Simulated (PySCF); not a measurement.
**Run report: CN (charge −1), single-point calculation**

System: CN, charge −1, SMILES [C-]#N.
Method: RHF-CCSD(T), frozen core/def2-QZVPPD (PySCF 2.14.0).

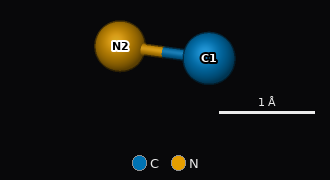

Figure 1. The input geometry (ball-and-stick view, seen at a tilt; atoms are numbered from 1 in the order of the input). Bond lengths as drawn: C–N 1.03 Å.

Input
```python
import json, numpy as np
from pyscf import gto, scf, dft, mp, cc, lib
mol = gto.M(atom="""
C      0.000000     0.000000     0.000000
N      0.000000     0.000000     1.029300
""", basis='def2-QZVPPD', charge=-1, spin=0, verbose=3, max_memory=4000)
def mean_field(mol):
    mf = scf.RHF(mol)
    mf.conv_tol = 1e-10; mf.chkfile = None; mf.max_cycle = 100
    return mf
last = {}
def solved(mol):
    mf = mean_field(mol); mf.kernel(last.get('dm'))
    if not mf.converged: mf = mf.newton().run(mf.mo_coeff, mf.mo_occ).undo_soscf()
    assert mf.converged
    last['dm'] = mf.make_rdm1()
    return mf
out = {}
def energy(mol, gradient=False):
    mf = out['mf'] = solved(mol)
    c = cc.CCSD(mf, frozen=2).run(conv_tol=1e-8); t = c.ccsd_t()
    out.update(mp2=c.emp2, ccsd=c.e_corr, triples=t, t1=float(np.sqrt(sum((a ** 2).sum() for a in ([c.t1] if c.t1.__class__ is np.ndarray else c.t1)) / (mol.nelectron - 4)) * 1))
    e = c.e_tot + t
    out.update(e=e, ref=mf.e_tot)
    if not gradient: return e
    from pyscf.cc import ccsd_t_lambda as L; from pyscf.grad import ccsd_t as G
    l1, l2 = L.kernel(c, c.ao2mo(), c.t1, c.t2)[1:]
    return e, G.Gradients(c).kernel(c.t1, c.t2, l1, l2)
print('Total energy: %.8f Eh' % energy(mol))
mf = out.pop('mf')
print('MP2 %.8f  CCSD %.8f  (T) %.8f Eh;  T1 diagnostic %.4f' % (out['mp2'], out['ccsd'], out['triples'], out['t1']))
out['x'] = mol.atom_coords(unit='angstrom').tolist()
json.dump(out, open('result.json', 'w'))
```

Run on 2 threads of Arm Neoverse V2, 24 GiB of memory available, shared host.

Run as:
```bash
OMP_NUM_THREADS=2 python input.py
```

Log
```
converged SCF energy = -92.3041510967596
E(CCSD) = -92.65476061150503  E_corr = -0.3506095147454012
CCSD(T) correction = -0.0172191364017307
Total energy: -92.67197975 Eh
MP2 -0.34756173  CCSD -0.35060951  (T) -0.01721914 Eh;  T1 diagnostic 0.0138
```

Summary

| quantity | value |
| --- | --- |
| outcome | converged |
| total energy | −2521.7330 eV |
| mean-field energy | −2511.7239 eV |
| CCSD correlation | −9.5406 eV |
| (T) correction | −0.4686 eV |
| T1 diagnostic | 0.014 |
| wall time | 27 s (CPU time 52 s) |
| peak memory | 1.3 GiB |
